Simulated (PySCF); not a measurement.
## Frequency calculation, with input and output: GaH2O (charge +1)

- system: GaH2O, charge +1
- method: PBE0-D3(BJ)/def2-TZVPD harmonic vibrations by differences of gradients, gas phase (PySCF 2.14.0)

The geometry comes from this level: PBE0-D3(BJ)/def2-TZVPD.

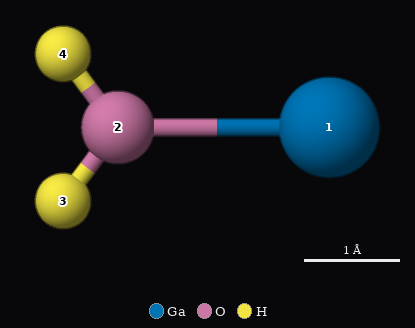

Figure 1. The structure as given in the input (ball-and-stick view, seen on its broad side; atoms are numbered from 1 in the order of the input). Sticks mark near contacts. Bond lengths as drawn: Ga–O 2.23 Å and H–O 0.97 Å.

### Input
```
{"job": {"kind": "irdft", "xc": "PBE0", "basis": "def2-TZVPD", "disp": "d3bj", "grid": 3}, "charge": 1, "multiplicity": 1, "parts": [{"atoms": "0-0", "charge": 1, "multiplicity": 1}, {"atoms": "1-3", "charge": 0, "multiplicity": 1}]}
Ga     0.394464     0.181593    -0.293718
O     -0.605383     0.683791    -2.218259
H     -1.498952     0.429721    -2.487522
H     -0.230031     1.199002    -2.945711
```

The first line tells a small driver script what to run in PySCF; the rest is the geometry in Å.

Hardware: 1 CPU thread, shared host.

Command:
```bash
OMP_NUM_THREADS=1 python <driver script> task.json out
```

### What the program printed
```
coarse grid: 17544 points
cycle   1  E = -2000.6681394787  dE = -2.631e-01  |g| = 8.423e-01  |ddm| = 1.181e+00
cycle   2  E = -2000.5685405096  dE =  9.960e-02  |g| = 1.203e+00  |ddm| = 1.192e+00
cycle   3  E = -2000.7534916601  dE = -1.850e-01  |g| = 1.017e-01  |ddm| = 6.199e-01
cycle   4  E = -2000.7549160355  dE = -1.424e-03  |g| = 3.952e-02  |ddm| = 6.875e-02
cycle   5  E = -2000.7550818499  dE = -1.658e-04  |g| = 2.570e-03  |ddm| = 1.722e-02
cycle   6  E = -2000.7550829664  dE = -1.117e-06  |g| = 6.285e-04  |ddm| = 2.748e-03
final grid: 54608 points
cycle   7  E = -2000.7550648000  dE = -2.187e-08  |g| = 7.938e-04  |ddm| = 1.328e-03
cycle   8  E = -2000.7550647675  dE =  3.253e-08  |g| = 1.041e-03  |ddm| = 9.502e-04
cycle   9  E = -2000.7550648484  dE = -8.100e-08  |g| = 2.246e-05  |ddm| = 5.230e-04
cycle  10  E = -2000.7550648485  dE = -6.457e-11  |g| = 1.220e-05  |ddm| = 2.044e-05
```

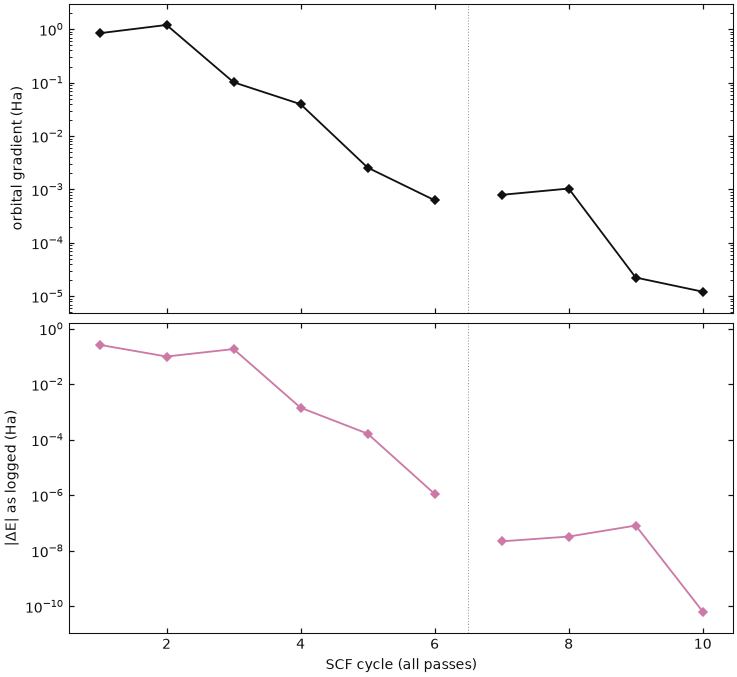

Figure 2. Convergence of the self-consistent field: orbital gradient and size of the energy change against the SCF cycle. The dotted line marks the change from a coarse to the final integration grid. The first 6 cycles use a coarse grid, the final grid takes over at cycle 7, and the field converges after 10 cycles in all.

```
converged SCF energy = -2000.7550648485

mode    cm-1     km/mol
  1     253.3     48.49
  2     295.9    262.37
  3     456.7     33.71
  4    1639.1     64.94
  5    3760.2    120.36
  6    3851.9    206.84
```

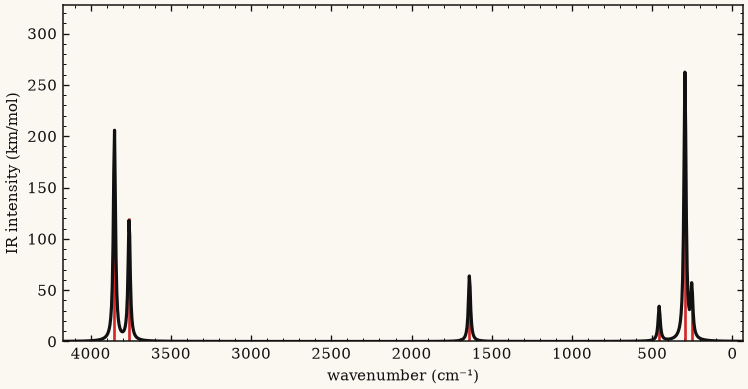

Figure 3. Harmonic infrared spectrum, unscaled: sticks (degenerate modes added up, dark ones marked on the axis) with a Lorentzian envelope of 16 cm⁻¹ full width, scaled to the tallest stick. 6 modes from 253 to 3852 cm⁻¹, none imaginary. The strongest line is at 296 cm⁻¹ (262 km/mol). All modes, in cm⁻¹ (km/mol): 253 (48), 296 (262), 457 (34), 1639 (65), 3760 (120), 3852 (207).

### Summary

```csv
quantity,value
outcome,converged
total energy,−2000.755065 hartree
wall time,2.8 min
peak memory,0.53 GiB
```

Hardware: one thread of Arm Neoverse N1. The machine was shared with other jobs.
